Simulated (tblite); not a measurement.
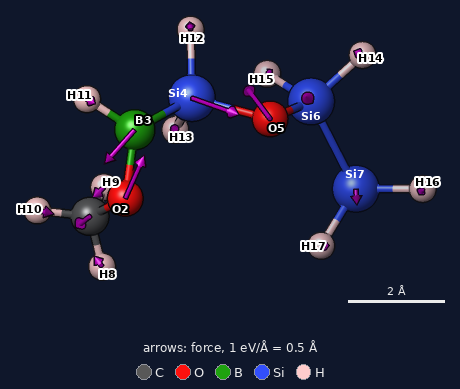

Starting geometry of CH$_{11}$BO$_{2}$Si$_{3}$ with the computed forces as purple arrows. Style: ball-and-stick. Shown at a tilt.

The calculation used tblite 0.8.0, GFN2-xTB geometry optimisation, gas phase. 

> What follows when this structure is relaxed?

It isn't relaxed: the largest force vector, on an O atom, is 3.24 eV/Å. The final displacements have little in common with the starting forces (cosine between the two patterns 0.15). Over 269 geometry steps the energy falls by 58.1 kcal/mol. The largest moves after the best rigid fit, 2.72 Å, are those of H atoms. By element the largest moves are H 2.72 Å, O 1.78 Å, Si 1.43 Å, C 1.28 Å, B 1.16 Å. Among the contacts that change: Si–Si 2.739 → 3.173 Å, B–O 1.460 → 1.327 Å, O–Si 1.728 → 1.621 Å, Si–Si 2.232 → 2.297 Å. Bond angles that change, for instance: Si–O–Si 104.5° → 154.8°, C–O–B 108.2° → 125.0°, Si–Si–H 106.8° → 117.0°. Among other motions, groups turn about O–Si by about 165°, O–Si by about 160°, Si–Si by about 105°.

Run time: the GFN2-xTB geometry optimisation behind this (18 atoms in its input) needed 2.1 s (wall time) on one thread of Arm Neoverse V2, with a peak memory of 0.18 GiB. The host was shared with other jobs.
